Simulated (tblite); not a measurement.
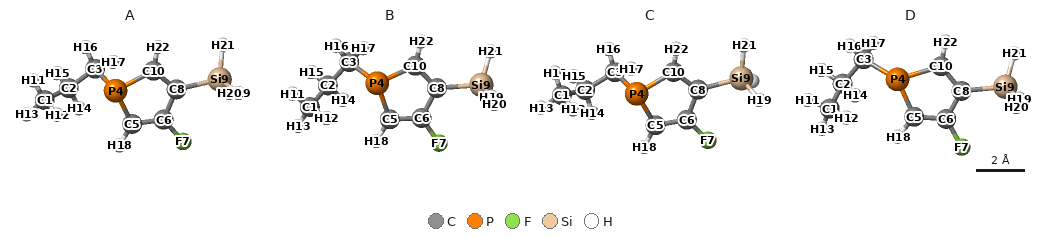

4 geometries from one relaxation of C$_{7}$H$_{12}$FPSi, in shuffled order. The picture is a ball-and-stick view, seen face on.

All numbers below come from GFN2-xTB geometry optimisation, gas phase in tblite 0.8.0. 

**Put them in the order of the run, from the start to the converged end.**

D, B, A, C. They are steps 0, 31, 84, 155, at +155.7 kJ/mol, +12.8 kJ/mol, +2.31 kJ/mol relative to the last. The largest moves after the best rigid fit, 1.37 Å, are those of H13 and H17. By element the largest moves are H 1.37 Å, C 0.76 Å, P 0.69 Å, F 0.63 Å, Si 0.39 Å. Near-neighbour distances that change, for instance: P4–C10 1.914 → 1.804 Å, C6–C8 1.360 → 1.443 Å, P4–C5 1.752 → 1.800 Å, C1–H11 1.129 → 1.088 Å. Among the angles between lasting bonds that change: C3–P4–C10 128.8° → 100.0°, C3–P4–C5 130.1° → 101.7°, P4–C5–C6 118.0° → 109.0°. Groups turn about C1–C2 by about 25°. After 155 geometry steps the energy has fallen by 155.7 kJ/mol.
